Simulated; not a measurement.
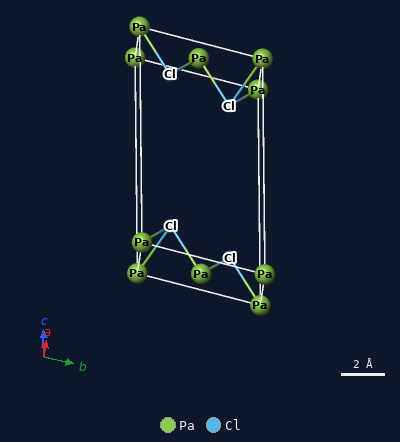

**Figure 1.** The input geometry (ball-and-stick view of the reduced cell, seen at an oblique angle).

## Single-point calculation, with input and output: PaCl2

The run: single-point calculation of PaCl2 (P-3m1, 6 atoms in the cell). Method and program: DFT PBE, scalar-relativistic, plane waves, PAW.

The structure was built on a prototype by a generator; it need not be a known phase. It belongs to a series of runs on one base structure; here: ferromagnetic, doubled cell.

**Input**
```yaml
crystal:
  lattice:
    - [3.4308295167, 0.0, 0.0]
    - [-1.7154147583, 2.9711855175, 11.5347946488]
    - [0.0, 0.0, 23.0695892976]
  atoms:
    - { symbol: Pa, position: [1.0, 1.0, 0.0], spin: 2.0 }
    - { symbol: Cl, position: [0.3333333333, 0.6666666667, 0.752826969] }
    - { symbol: Cl, position: [0.6666666667, 0.3333333333, 0.247173031] }
    - { symbol: Pa, position: [1.0, 1.0, 0.5], spin: 2.0 }
    - { symbol: Cl, position: [0.3333333333, 0.6666666667, 0.252826969] }
    - { symbol: Cl, position: [0.6666666667, 0.3333333333, 0.747173031] }
basis:
  ecutwfc: 420
  ecutrho_ratio: 4
kpoints:
  mp_grid: { grid: [12, 12, 12] }
hamiltonian:
  xc: pbe
scf:
  occupations: { method: gaussian, width: 0.05 }
output:
  forces: true
  stress: true
  eigenvalues: true
  populations: true
magnetization:
  spin_polarized: true
```

Launch command:
```bash
dft run input.yaml --threads 2 --pin off --max-ram 3072MiB --backend cpu --events-out ev --progress --plain --runs-dir out
```

**Output**
```
basis.fft_grid_basis auto: the FFT boxes are laid along the combinations [[1, 0, 0], [0, 1, 0], [-1, -2, 1]] of the cell's own vectors, 3.431, 12.034 and 5.942 Å long. The dense box has 24×81×40 points. Along the cell's own vectors, as sized, it would have 24×81×160, 4.00 times as many. basis.fft_grid_basis: typed keeps the cell's own vectors: state it where this run's energies or levels are differenced outside the engine with another run's, or held beside a run that keeps those vectors.
Pa: projections on atomic orbitals take those of the free atom [Xe 4f14 5d10] 5f2 6s2 6p6 6d1 7s2, of charge +0.00 (hamiltonian.pseudopotentials.projection_atoms); the dataset's partial waves leave at most 6.5e-5 of an orbital's norm unspanned inside its sphere
band count auto-derived: 45 (N_el = 54.0; filled up to band 27; 35 by the electrons, moments and atoms)
Engine: dft, aarch64-unknown-linux-gnu
Pseudopotentials: kind: paw
Pseudopotential: Pa, paw, valence charge 13, recommended cutoff 420 eV (normal), Pa.paw
Pseudopotential: Cl, paw, valence charge 7, recommended cutoff 420 eV (normal), Cl.paw
Functional definition: PBE
  parameter kappa = 0.804
  parameter beta = 0.06672455060314922
  exchange = pbe_x(kappa = kappa, mu = beta*pi^2/3)
  correlation = pbe_c(beta = beta)
name one with --spill-dir DIR, on a local disk that has 1.52 GiB free on top of a fifth of its size, which is kept free (a 1 TiB disk: 206.32 GiB free)
with nothing else changed it takes a maximum of at least 3.43 GiB, with nothing to spare, and 3.78 GiB leaves up to a tenth: --max-ram 3.78GiB where that set the maximum, else more of the term that did, and with no share typed, where 3.78 GiB is over 0.88 of the host's memory or its container's limit, a share of 0.88 or more that holds the maximum too (--max-ram-frac F), where one does; The budget is ten elevenths of this run's memory maximum, which was set by `override`, `--max-ram`. Only more of that lifts it, as far as the next of its terms, where there is one: `probe`, the memory found free on the host or within its container's limit (plus what this process already holds); `hard-limit-fraction`, `--max-ram-frac`'s share of the host's memory or its container's limit, at most the whole. Or run on fewer --threads (every phase holds memory for each worker), or reduce the deck (k-points, bands, cutoff, basis.xc_grid; a resume cannot: its deck is fixed); --dry-run prints the memory plan (there is none under scf.eigensolver.kind: dense, nor of a phonons: deck that is refused for the q-mesh of its integrals; under relax.cell it leaves out what runs after the relaxation; the manual's page Python interface lists what else it leaves out, under The engine at run.memory_plan())
```

**What the run reported**

| quantity | value |
| --- | --- |
| outcome | refused by the program |
| space group (tolerance 0.01 Å) | P-3m1 (164) |
| hardware | 2 threads of Arm Neoverse V2, 24 GiB of memory available, shared host |

The program refused the input: “memory limit exceeded: the `cold-start seed` phase needs 3.43 GiB against the run's memory maximum of 3.00 GiB; largest carriers: wavefunctions 2.93 GiB, unmodelled-tail allowance 0.30 GiB, plane-wave basis 0.13 GiB, ion tables 0.05 GiB, trial-orbital tables 0.00 GiB …”

The PBE single point behind this (6 atoms in its input) lasted 6.9 s of wall time on 2 threads of Arm Neoverse V2. The machine was shared with other jobs. The program was a development build.
